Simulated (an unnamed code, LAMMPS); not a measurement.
# A frame of liquid (Cs,Li,Na)Cl from 1300 K, run at 600 K (98 atoms) in motion, part 2 of 3

How do the atoms of a frame of liquid (Cs,Li,Na)Cl from 1300 K, run at 600 K (98 atoms) move, and what local order do they keep?

unnamed code; Kohn-Sham DFT, PBEsol, PAW (set soft_2), plane waves.

The cell: 15 Cs, 21 Li, 13 Na and 49 Cl. The starting topology of bonds comes from the classical model. The cell was made at 1300 K but the dynamics is set to 600 K: the trajectory isn't one at 1300 K. The ion parameters were fitted for water, not for melts. Only the Γ point is sampled, in a cell whose shortest periodic width is 15 Å.

So far: Set-up; Making the structure; Dynamics at 600 K.

## 3. Dynamics at 600 K (continued)

Rows from the run:

```tsv
time (fs)	T (K)	potential (meV/atom)	conserved (meV/atom)
0.0	600	0.0	0.00
4.0	594	0.8	0.00
8.0	592	1.0	0.00
12.0	596	0.6	0.00
16.0	602	-0.2	0.00
20.0	608	-1.0	0.00
24.0	613	-1.7	0.00
28.0	619	-2.4	0.00
31.0	626	-3.3	0.00
35.0	640	-5.2	0.00
39.0	658	-7.5	0.00
43.0	677	-10.0	0.00
47.0	694	-12.2	0.00
51.0	707	-14.0	0.00
55.0	716	-15.4	0.00
59.0	724	-16.7	0.00
```

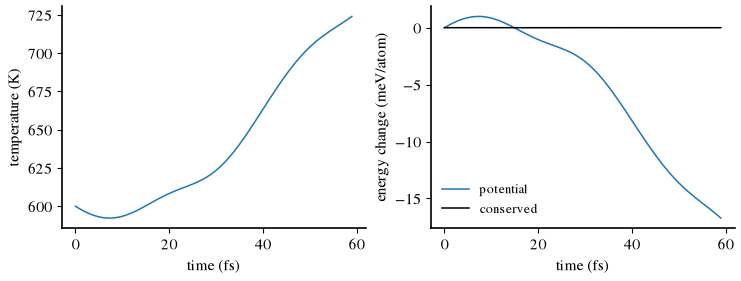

Temperature and energies against time.

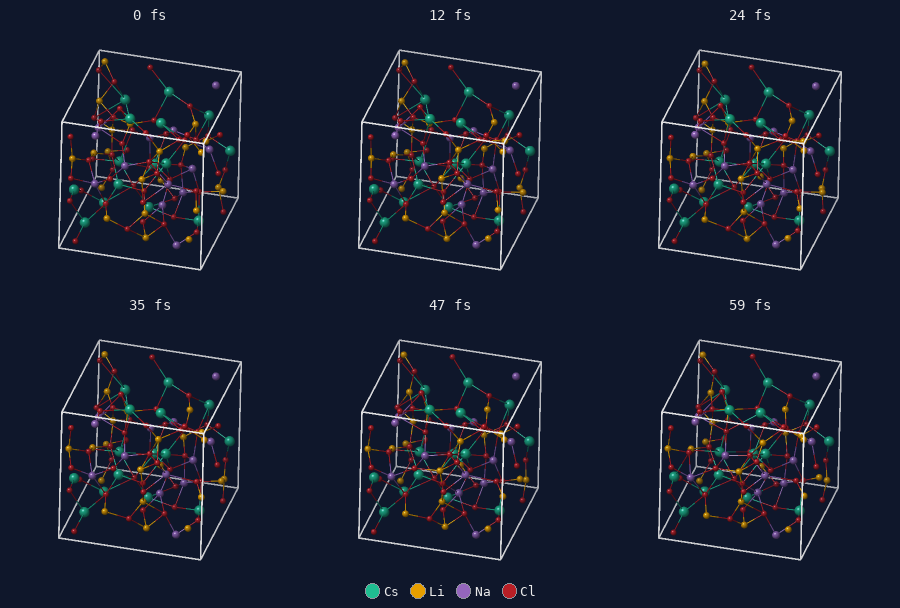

6 frames of the run. Bonds to atoms that aren't drawn are left out.

Mean square displacement from the first frame to the last: Cs 0.027 Å², Li 0.49 Å², Na 0.14 Å², Cl 0.15 Å².

Table of mean square displacement by time lag:

```tsv
time lag (fs)	Cl (Å²)	Cs (Å²)	Li (Å²)	Na (Å²)
1.0	5.0e-5	9.0e-6	2.5e-4	4.9e-5
4.0	8.0e-4	1.4e-4	0.00397	7.8e-4
8.0	0.00318	5.7e-4	0.0158	0.00308
11.0	0.00598	0.00107	0.0295	0.00576
15.0	0.0110	0.00197	0.0539	0.0106
19.0	0.0176	0.00314	0.0844	0.0167
22.0	0.0234	0.00418	0.111	0.0222
26.0	0.0323	0.00579	0.149	0.0305
30.0	0.0426	0.00766	0.190	0.0399
```

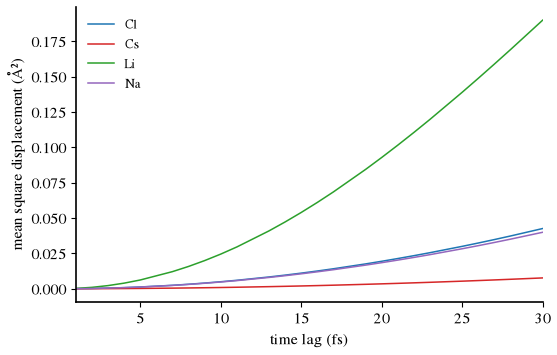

Mean square displacement against time lag.

Over the second half of 59 fs the temperature averages 679 K, rising from about 633 to 718 K (means over the first and last quarter of that half). The conserved energy stays within 0.0053 meV/atom, peak to peak. From first frame to last Li has the largest mean square displacement, 0.49 Å² at the end; the farthest move is 1.23 Å. The run spans 0.06 ps, too short for its means to be equilibrium values.

## 4. Structure statistics late in the run

The g(r) is a mean over the second half.

Density 1.95 g/cm³, 36.30 Å³ an atom.

Mean of 16 frames. Pair distribution functions g(r), in bins of 0.2 Å:

```tsv
r (Å)	total	Cl-Cl	Cl-Li	Cl-Cs	Cl-Na	Li-Li	Li-Cs
2.00	0.10	0.00	0.47	0.00	0.00	0.00	0.00
2.20	1.10	0.00	5.16	0.00	0.00	0.00	0.00
2.40	1.15	0.00	5.14	0.00	0.39	0.00	0.00
2.60	1.29	0.00	3.50	0.00	4.04	0.00	0.00
2.80	0.94	0.00	1.54	0.00	4.16	1.13	0.00
3.00	0.81	0.06	0.87	1.90	1.94	0.58	0.00
3.20	0.96	0.08	0.59	3.05	1.33	1.21	0.11
3.40	1.03	0.78	0.25	2.47	1.72	0.98	0.27
3.60	1.00	1.30	0.32	2.36	1.00	0.73	0.54
3.80	0.88	1.41	0.28	0.87	0.94	1.84	0.52
4.00	1.26	2.38	0.47	0.62	0.19	2.87	1.62
4.20	1.12	1.56	0.45	0.85	0.27	1.61	1.52
4.40	0.95	1.23	0.48	0.43	0.54	2.05	1.73
4.60	1.05	1.57	0.81	0.84	0.28	0.71	1.04
4.80	0.91	1.10	0.73	0.79	0.53	0.45	0.81
5.00	1.10	0.99	0.89	0.72	0.84	0.45	2.21
5.20	1.03	1.04	1.16	0.71	1.21	0.49	1.32
5.40	0.93	0.69	1.00	0.96	1.19	0.62	0.85
5.60	0.88	0.62	1.16	0.90	0.47	0.60	1.37
5.80	0.92	0.80	1.16	0.98	1.05	0.62	0.89
6.00	1.09	1.00	1.23	1.09	1.56	1.03	0.87
6.20	1.00	0.86	1.41	1.38	0.94	0.93	0.74
6.40	1.03	1.04	1.49	0.83	1.19	0.74	0.90
6.60	0.90	0.63	0.84	1.07	1.21	0.79	0.86
6.80	0.89	0.80	0.83	1.10	1.15	0.95	1.16
7.00	1.07	1.09	1.01	0.92	1.60	0.87	0.91
7.20	1.04	1.02	0.88	1.38	0.98	0.92	0.86
7.40	1.00	1.16	1.01	0.92	0.85	0.85	0.95
```

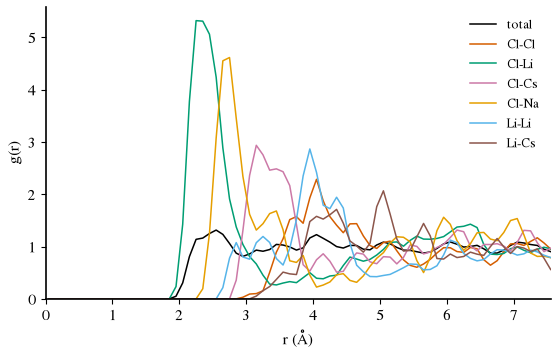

Pair distribution functions, lightly smoothed.

## 5. Single point at the last frame

The last frame is solved once more, with the analyses that the dynamics left out.

input.yaml

```yaml
crystal:
  lattice:
    - [15.2653, 0.0, 0.0]
    - [0.0, 15.2653, 0.0]
    - [0.0, 0.0, 15.2653]
  atoms:
    - { symbol: Cs, position: [0.70768, 0.40161, 0.91594] }
    - { symbol: Cs, position: [0.33575, 0.48653, 0.37389] }
    - { symbol: Cs, position: [0.57428, 0.6274, 0.53283] }
    - { symbol: Cs, position: [0.43632, 0.17364, 0.07758] }
    - { symbol: Cs, position: [0.13508, 0.96384, 0.44065] }
    - { symbol: Cs, position: [0.54495, 0.58011, 0.83309] }
    - { symbol: Cs, position: [0.2729, 0.23185, 0.3085] }
    - { symbol: Cs, position: [0.14409, 0.52612, 0.83379] }
    - { symbol: Cs, position: [0.65905, 0.01258, 0.29441] }
    - { symbol: Cs, position: [0.61162, 0.31441, 0.3337] }
    - { symbol: Cs, position: [0.48141, 0.85543, 0.06908] }
    - { symbol: Cs, position: [0.09542, 0.8112, 0.68283] }
    - { symbol: Cs, position: [0.79948, 0.12252, 0.11382] }
    - { symbol: Cs, position: [0.07094, 0.20696, 0.68028] }
    - { symbol: Cs, position: [0.34382, 0.45034, 0.02436] }
    - { symbol: Li, position: [0.89862, 0.97468, 0.89071] }
    - { symbol: Li, position: [0.04179, 0.07207, 0.23015] }
    - { symbol: Li, position: [0.33821, 0.19014, 0.57097] }
    - { symbol: Li, position: [0.84468, 0.67533, 0.78179] }
    - { symbol: Li, position: [0.27842, 0.15942, 0.76906] }
    - { symbol: Li, position: [0.08405, 0.64309, 0.4249] }
    - { symbol: Li, position: [0.81734, 0.55289, 0.09461] }
    - { symbol: Li, position: [0.1286, 0.05895, 0.96649] }
    - { symbol: Li, position: [0.55548, 0.10016, 0.47085] }
    - { symbol: Li, position: [0.3748, 0.96014, 0.29069] }
    - { symbol: Li, position: [0.89631, 0.88293, 0.16024] }
    - { symbol: Li, position: [0.38678, 0.71287, 0.79366] }
    - { symbol: Li, position: [0.67578, 0.90185, 0.78303] }
    - { symbol: Li, position: [0.78272, 0.99402, 0.58473] }
    - { symbol: Li, position: [0.17469, 0.96571, 0.15524] }
    - { symbol: Li, position: [0.8647, 0.53886, 0.30386] }
    - { symbol: Li, position: [0.888, 0.98655, 0.43947] }
    - { symbol: Li, position: [0.47895, 0.33362, 0.77837] }
    - { symbol: Li, position: [0.97193, 0.32435, 0.21788] }
    - { symbol: Li, position: [0.94112, 0.53682, 0.58482] }
    - { symbol: Li, position: [0.06093, 0.47418, 0.11543] }
    - { symbol: Na, position: [0.57372, 0.15071, 0.74705] }
    - { symbol: Na, position: [0.28623, 0.69236, 0.14857] }
    - { symbol: Na, position: [0.29769, 0.6134, 0.62518] }
    - { symbol: Na, position: [0.4229, 0.91338, 0.59307] }
    - { symbol: Na, position: [0.12081, 0.85752, 0.93067] }
    - { symbol: Na, position: [0.09498, 0.40284, 0.42795] }
    - { symbol: Na, position: [0.7529, 0.39125, 0.58116] }
    - { symbol: Na, position: [0.84126, 0.69541, 0.52527] }
    - { symbol: Na, position: [0.8992, 0.18847, 0.45353] }
    - { symbol: Na, position: [0.36182, 0.7736, 0.38557] }
    - { symbol: Na, position: [0.59825, 0.58727, 0.23283] }
    - { symbol: Na, position: [0.9829, 0.2318, 0.95103] }
    - { symbol: Na, position: [0.78305, 0.76968, 0.03262] }
    - { symbol: Cl, position: [0.11952, 0.40632, 0.25216] }
    - { symbol: Cl, position: [0.64097, 0.49775, 0.10566] }
    - { symbol: Cl, position: [0.35087, 0.84341, 0.2316] }
    - { symbol: Cl, position: [0.93779, 0.57299, 0.42944] }
    - { symbol: Cl, position: [0.89698, 0.47254, 0.17331] }
    - { symbol: Cl, position: [0.86347, 0.56338, 0.90857] }
    - { symbol: Cl, position: [0.50915, 0.75266, 0.72141] }
    - { symbol: Cl, position: [0.45676, 0.20239, 0.44724] }
    - { symbol: Cl, position: [0.87424, 0.03669, 0.30331] }
    - { symbol: Cl, position: [0.73173, 0.51131, 0.36726] }
    - { symbol: Cl, position: [0.62509, 0.36213, 0.69529] }
    - { symbol: Cl, position: [0.2227, 0.69391, 0.32737] }
    - { symbol: Cl, position: [0.49166, 0.96739, 0.44359] }
    - { symbol: Cl, position: [0.03702, 0.11246, 0.08282] }
    - { symbol: Cl, position: [0.30994, 0.79142, 0.57043] }
    - { symbol: Cl, position: [0.78646, 0.01259, 0.75109] }
    - { symbol: Cl, position: [0.03823, 0.91961, 0.22704] }
    - { symbol: Cl, position: [0.54031, 0.9756, 0.78545] }
    - { symbol: Cl, position: [0.24159, 0.70635, 0.81492] }
    - { symbol: Cl, position: [0.22204, 0.16864, 0.9058] }
    - { symbol: Cl, position: [0.48487, 0.64571, 0.35537] }
    - { symbol: Cl, position: [0.24988, 0.06761, 0.62375] }
    - { symbol: Cl, position: [0.35574, 0.50954, 0.74915] }
    - { symbol: Cl, position: [0.4146, 0.20759, 0.72493] }
    - { symbol: Cl, position: [0.41181, 0.37341, 0.19978] }
    - { symbol: Cl, position: [0.48993, 0.00985, 0.18559] }
    - { symbol: Cl, position: [0.15873, 0.60603, 0.0526] }
    - { symbol: Cl, position: [0.77179, 0.67944, 0.18006] }
    - { symbol: Cl, position: [0.03893, 0.77855, 0.49039] }
    [... 14 atom lines left out ...]
    - { symbol: Cl, position: [0.93259, 0.84089, 0.9857] }
    - { symbol: Cl, position: [0.21874, 0.27079, 0.53855] }
    - { symbol: Cl, position: [0.73903, 0.7802, 0.84513] }
    - { symbol: Cl, position: [0.06475, 0.20828, 0.2901] }
    - { symbol: Cl, position: [0.76693, 0.89667, 0.47604] }
    - { symbol: Cl, position: [0.95435, 0.06418, 0.545] }
kpoints:
  mp_grid: { grid: [1, 1, 1] }
hamiltonian:
  xc: pbesol
scf:
  occupations: { method: fixed }
output:
  forces: true
  stress: true
  populations: true
  dos:
    method: { smearing: { sigma: 0.15 } }
    de: 0.1
    projected: { site_lists: { Cl: [Cl], Cs: [Cs], Li: [Li], Na: [Na] } }
  eigenvalues: true
  write_density: true
  write_potential: true
  volumetric_format: npy
  elf: true
```

The run is started by

```sh
$ dft run input.yaml --threads 4 --pin off --max-ram 8192MiB --backend cpu --events-out ev --progress --plain --runs-dir out
```

Numbers of over 12 decimals in the logs are rounded to 6 here.

Output:

```text
[...]
Crystal: 98 atoms, lattice volume = 3557.263 Å³
Basis set: ecut = 420 eV, 69599 PW (Γ), exchange–correlation on 216×216×216 points (8 copies of the dense FFT grid, shifted against one another)
Bands: 427, of which v1, the nominal top of the filled ones, is band 329 counted from 1 (328 counted from 0)
Symmetry: 1 space group operations
[...]
k-points: 1
[...]
SCF iter   1: F=—  HF=-159376.997236 eV  |F-HF|=—  |Δ(HF+E_count)|=         —  Δρ=2.41e-3  dr2=3.38e-1  ethr=1.77e-3  ⟨swp⟩=6.0  Hψ=1371  notcnv=0  defer=95
[...]
SCF iter   8: F=-159376.903078 eV  HF=-159376.903078 eV  |F-HF|=2.24e-8  |Δ(HF+E_count)|=   4.47e-7  Δρ=7.61e-7  dr2=3.38e-8  ethr=1.52e-11  ⟨swp⟩=25.0  Hψ=4345  notcnv=0
SCF 1 converged in 8 iterations: F = -159376.903078 eV  dr2 = 3.38e-8
[...]
WARN: The input density's exchange-correlation potential varies sharply where the density is thin. Do not read a vacuum level from v_tot or v_xc, or from such a field of the output density. On a cell that repeats whose density bears no net charge and no dipole along the vacuum's axis use v_es (v_loc + v_h of the components); [...]
SCF converged after 8 iterations
Free energy (F): -159376.903078 eV
[...]
Internal energy: -159376.903078 eV  (E = F + TS)
E sigma→0 (E₀):  -159376.903078 eV
Fermi energy:    0.009915 eV
[...]
--- Forces (eV/Å), atoms counted from 1 ---
  atom   1  Cs     0.18100715    -0.09250612     0.08343513
  atom   2  Cs    -0.16099607     0.17366988    -0.28246306
  atom   3  Cs     0.36975627     0.01969915     0.40106261
  atom   4  Cs    -0.38652309     0.13839786    -0.13731396
  atom   5  Cs     0.01654905    -0.10228014     0.08411279
  atom   6  Cs     0.34285776    -0.03423009     0.31121501
  atom   7  Cs    -0.00416092     0.10707394     0.08607914
  atom   8  Cs    -0.32109020    -0.02195649     0.20368020
  atom   9  Cs     0.24652990    -0.09475938     0.86869711
  atom  10  Cs     0.14406855     0.35577021    -0.18359975
  atom  11  Cs     0.26413750    -0.33005858    -0.65909751
  atom  12  Cs     0.37492678     0.38476775     0.04328116
  atom  13  Cs     0.10782784    -0.06372937     0.28686694
  atom  14  Cs    -0.10411279    -0.14475995    -0.11845656
[...]
atom  97  Cl     0.34404954    -0.21870246     0.14401474
  atom  98  Cl     0.01436140    -0.28470851     0.24091454
  max |Σ_I F_I| component: 7.85e-5 eV/Å
--- Stress (GPa, compression-positive) ---
       -1.014460       0.004776       0.126975
        0.004775      -0.318249       0.025474
        0.126975       0.025474      -0.821744
  P = ⅓ Tr σ = -0.7182 GPa (-7.182 kbar)
--- Band table (eV) ---
[...]
--- Löwdin populations: 98 sites ---
  site symbol       q [e]
     0     Cs      8.1633
     1     Cs      8.1601
     2     Cs      8.1446
[...]
97     Cl      7.6771
  spilling = 0.004904 (of n_electrons = 658.000000)
```

Elapsed: 53 s, on 4 threads of Arm Neoverse V2, shared host; peak memory 4.3 GiB.

The program notes that the exchange-correlation potential is rough where the density is thin.

The run gave:

| Item | Value |
| --- | --- |
| free energy | -159376.9031 eV |
| free energy per atom | -1626.2949 eV/atom |
| SCF cycles | 8 |
| pressure | -0.7182 GPa |
| r.m.s. force component | 0.3242 eV/Å |
| longest force | 1.326 eV/Å |
| Fermi energy | 0.009915 eV |
| gap (highest filled to lowest empty level) | 3.401 eV |
| spilling of the projection | 0.004904 |

Length of the force by element:

```tsv
element	coordination	atoms	mean length of the force (eV/Å)	spread	least	most
Cl	all	49	0.524	0.255	0.146	1.33
Cs	all	15	0.421	0.210	0.134	0.908
Li	all	21	0.542	0.283	0.175	1.29
Na	all	13	0.449	0.186	0.204	0.951
```

(Part 2 of 3 ends here.)

[Logs are printed without paths, hosts, clocks, repeated set-up lines and the standing remarks that a program may print on its own settings, such as how far it seeks lower states.]

[Hosts, paths, dates, database ids (printed as entryN), source tags and the programs' standing remarks are cut or masked in the printed files.]
